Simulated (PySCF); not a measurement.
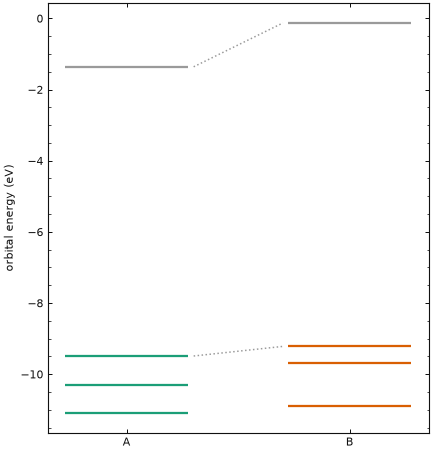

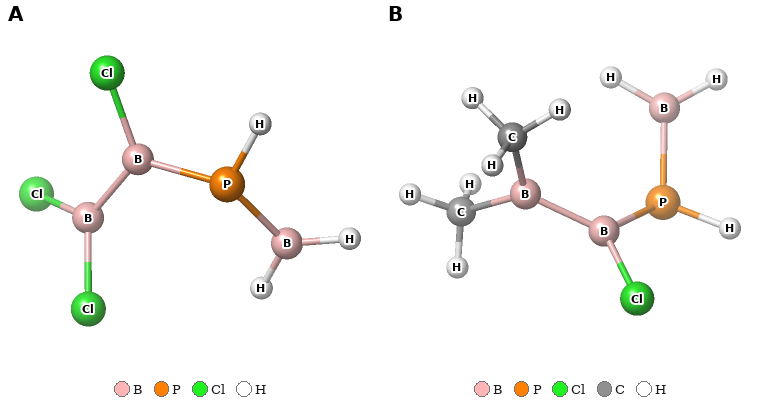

Related molecules: A is B₃PH₃Cl₃, SMILES BPB(Cl)B(Cl)Cl; B is C₂H₉B₃ClP, SMILES BPB(Cl)B(C)C. Frontier orbital energies, ωB97X-D/def2-SVPD in PySCF, at a GFN2-xTB geometry (no frequency check); drawn are at most three filled levels and, in grey, the LUMO with any level within 0.03 eV of it; dotted lines join the HOMOs and the LUMOs.

What does the change do to the frontier levels?

From A to B the HOMO rises by 0.27 eV and the LUMO rises by 1.23 eV, so the separation goes from 8.13 to 9.09 eV.

Limits of at least one run: one conformer of a flexible molecule; the tight-binding geometry is rougher than a DFT one and adds to the error.

Of two timed runs behind this (TDDFT wB97X-D/def2-SVPD; inputs of 10 to 16 atoms), the shorter took 56 s of wall time and the longer 81 s, on one thread of Arm Neoverse N1. The hosts were shared with other jobs, which can slow a run.
